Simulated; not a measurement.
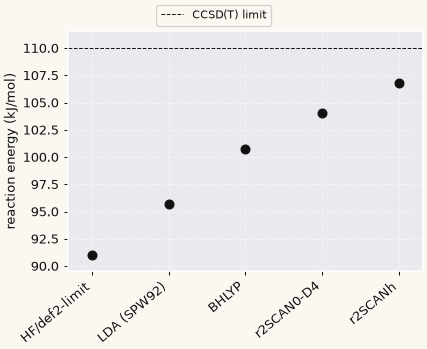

Electronic reaction energy of C₂H₆MgO (C[CH2][Mg][OH]) + H₂ ([H][H]) → C₂H₆Mg (C[CH2][MgH]) + H₂O (O) (SMILES in brackets) at several levels (functionals in def2-TZVPP unless a basis is named), isolated molecules at PBE0-D4 triple-zeta geometries, minima by their frequencies, no zero-point or thermal terms. The line is frozen-core CCSD(T) at the basis limit (MP2 extrapolated from triple and quadruple zeta, plus CCSD(T) less MP2 in a smaller set). No dispersion term is added to BHLYP and r2SCANh. The limit lies 8.5 kJ/mol from CCSD(T)/def2-TZVPP, so the line itself is uncertain by a part of that.

### What range do the values span, the line included?

From 91.0 kJ/mol (HF/def2-limit) to 110.0 kJ/mol (CCSD(T) limit).

### Which level comes closest to the line (CCSD(T) limit), and which misses most?

Closest r2SCANh (106.8 kJ/mol), against 110.0 kJ/mol; farthest HF/def2-limit (91.0 kJ/mol).

Known limits of this run: outer-core shells are correlated without core-valence functions, which makes the correlated values less sure; one conformer of each flexible molecule.
